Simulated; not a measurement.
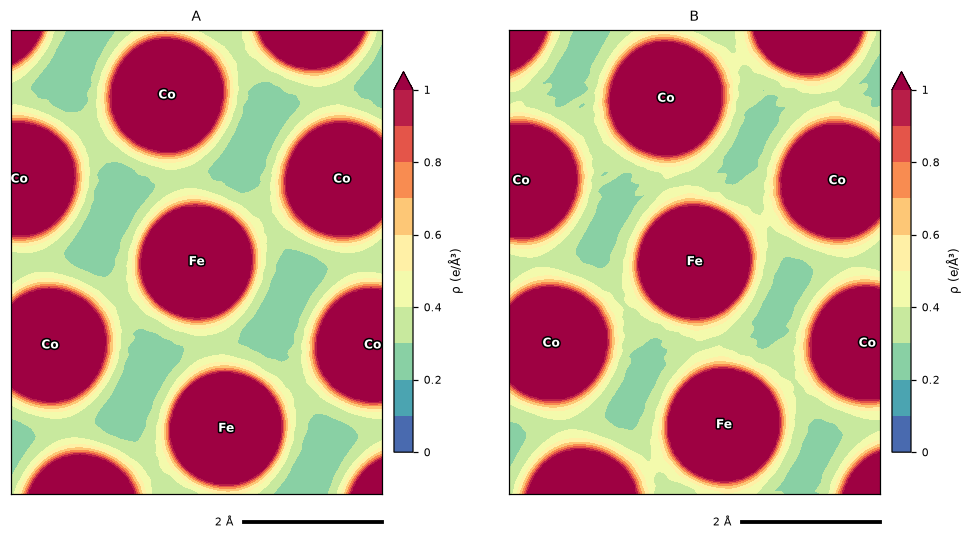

Fe$_{2}$Co$_{3}$. The valence electron density of two cells that differ in size, on the (11̄0) plane of each (indices in the axes of the calculation cell), at one length scale and on one colour scale: A has 11.4 Å³ an atom and B 10.7.

Space group R-3m; a structure generated by program, which may or may not match a known phase; spin-polarised.

Level of theory: DFT PBE, scalar-relativistic, plane waves, PAW.

Core electrons are frozen (PAW), and the valence fields are smoothed inside the atomic spheres.

What does the compression do to the bonding and the properties?

From the larger cell to the smaller, the shortest Fe–Fe contact goes from 2.46 to 2.41 Å, and the density at its midpoint from 0.34 to 0.37 e/Å³; Co–Co goes from 2.45 to 2.40 Å, and the density at its midpoint from 0.35 to 0.38 e/Å³; Fe–Co goes from 2.43 to 2.38 Å, and the density at its midpoint from 0.37 to 0.41 e/Å³; the pressure goes from 0.0 to 14 GPa; the largest moment (Fe) goes from 2.6 to 2.5 μB.

Cost: of two timed runs behind this (inputs of 5 atoms), the shorter needed 55 s of wall time and the longer 1.8 min, on 4 threads of Arm Neoverse V1. For example: PBE fixed-volume relaxation, 1.8 min. The hosts were shared with other jobs. The program was a development build.
